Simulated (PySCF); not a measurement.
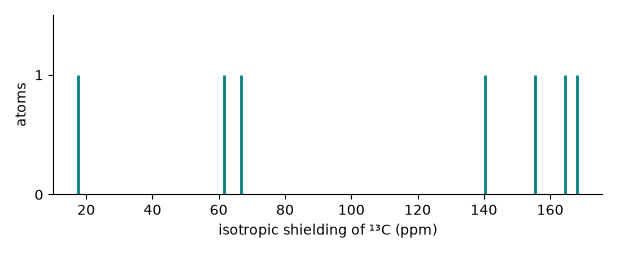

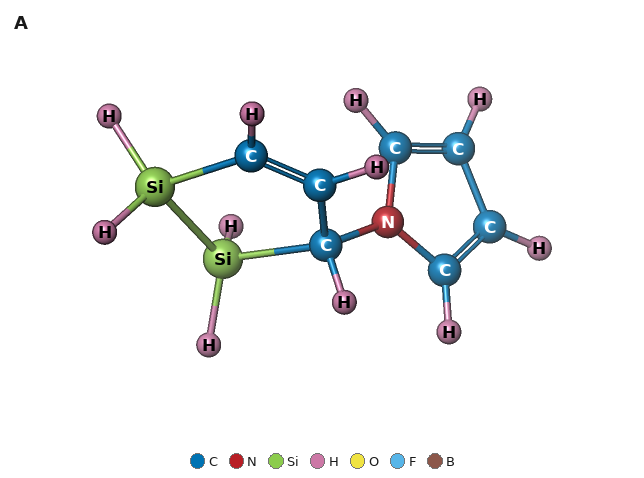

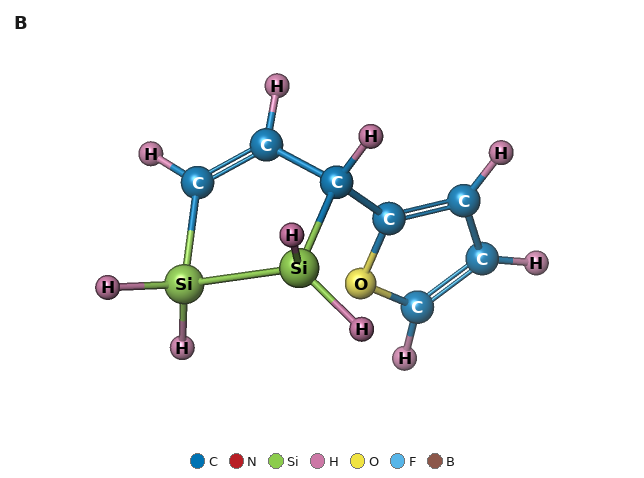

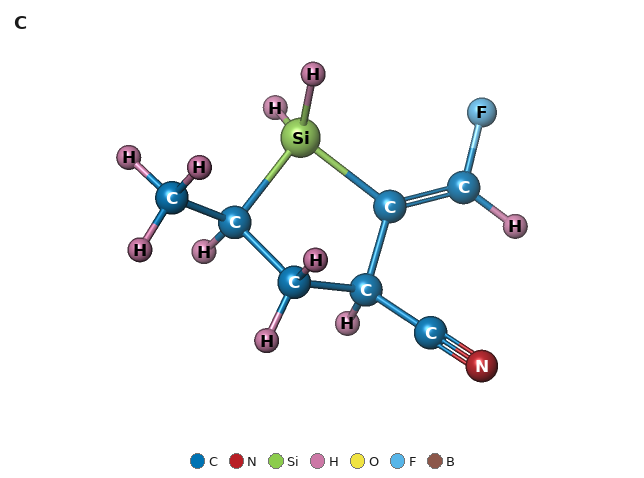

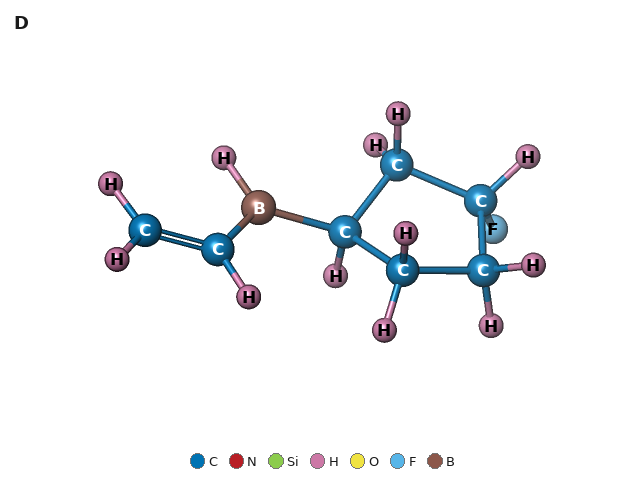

The sticks are computed shieldings of one of the molecules, for one fixed geometry (GFN2-xTB) with near-equal lines merged to their mean. Low shielding means a high chemical shift. Method: GIAO PBE0/pcSseg-1 NMR shielding, non-relativistic, gas phase (PySCF 2.14.0).

Match the spectrum to a structure.

C, `C[C@@H]1C[C@H](C#N)/C(=C/F)[SiH2]1`. Its 7 C atoms give lines at 17.6, 61.6, 66.7, 140.4, 155.4, 164.5, 168.2 ppm.

The geometry is semi-empirical. Around B, Si such bond lengths and angles can be off by a tenth of an ångström or more and by several degrees, and values that hang on the shape move with them.

Cost: 4 timed runs behind this (PBE0/pcSseg-1 NMR shielding; inputs of 20 to 21 atoms) took 45 to 65 s of wall time each, on one thread of Arm Neoverse V1 or Arm Neoverse V2. The hosts were shared, so the times are rough.
